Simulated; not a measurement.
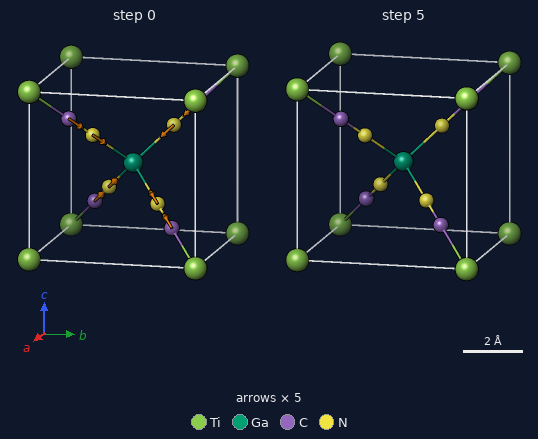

The structure of solid TiGaC₄N₄ (a generated structure, set up in P-43m) (coarse preliminary run) before (left) and after (right) a relaxation, at one scale. The orange arrows give the displacements (the part carried along by the change of the cell is left out), magnified 5 times.

A ball-and-stick model of the cell of the calculation, seen slightly off an axis.

Theory: DFT PBE, scalar-relativistic, plane waves, PAW.

Input file:
```yaml
crystal:
  lattice:
    - [5.88088984, 0.0, 0.0]
    - [0.0, 5.88088984, 0.0]
    - [0.0, 0.0, 5.88088984]
  atoms:
    - { symbol: Ti, position: [0.0, 0.0, 0.0], spin: 1.0 }
    - { symbol: Ga, position: [0.5, 0.5, 0.5] }
    - { symbol: C, position: [0.19026114, 0.19026114, 0.19026114] }
    - { symbol: C, position: [0.19026114, 0.80973886, 0.80973886] }
    - { symbol: C, position: [0.80973886, 0.19026114, 0.80973886] }
    - { symbol: C, position: [0.80973886, 0.80973886, 0.19026114] }
    - { symbol: "N", position: [0.30512468, 0.30512468, 0.30512468] }
    - { symbol: "N", position: [0.30512468, 0.69487532, 0.69487532] }
    - { symbol: "N", position: [0.69487532, 0.30512468, 0.69487532] }
    - { symbol: "N", position: [0.69487532, 0.69487532, 0.30512468] }
basis:
  ecutwfc: 420
kpoints:
  mp_grid: { grid: [4, 4, 4] }
hamiltonian:
  xc: pbe
scf:
  occupations: { method: gaussian, width: 0.1 }
  lower_state_search: "off"
output:
  forces: true
  stress: true
  eigenvalues: true
  populations: true
magnetization:
  spin_polarized: true
relax:
  adjacent_minimum: "off"
  f_tol: 0.04
  max_steps: 70
  cell: { stress_tol: 0.4 }
```

Command:
```bash
dft run input.yaml --threads 1 --pin off --max-ram 2560MiB --backend cpu --events-out ev --progress --plain --runs-dir out
```

**Summarise the run.**

The energy falls by 1.279 eV per cell of the calculation in 4 accepted moves (5 points after the start). Largest force component: 2 eV/Å at the start, 0.0011 eV/Å at the end. The pressure goes from 4.47 to 0.18 GPa. At 1 point the geometry stayed and the basis and grid were re-selected for the new cell (energy shift of 27.1 meV per cell of the calculation at most each time). The largest moves relative to the cell, 0.15 Å, are those of C3, C4, C5 and C6. C4 goes along [1 −1 −1]. Largest moves by element: C 0.15 Å, N 0.14 Å. Ga and Ti stay in place. The volume changes by +5.7 %, with a = b = c 5.881 → 5.991 Å (+1.9 %). Some distances before and after: Ti1–C3 1.938 → 2.126 Å, Ga2–N10 1.985 → 1.880 Å, C3–N7 1.170 → 1.182 Å. The space group stays P-43m (No. 215). The run may lie on a higher electronic state than the lowest, so the end point isn't shown to be the ground-state structure.

The PBE cell relaxation behind this (10 atoms in its input) needed 55 s of wall time on one thread of AMD EPYC 9R45 (Zen 5), with a peak memory of 0.7 GiB. The host was shared with other jobs. The program was a development build.
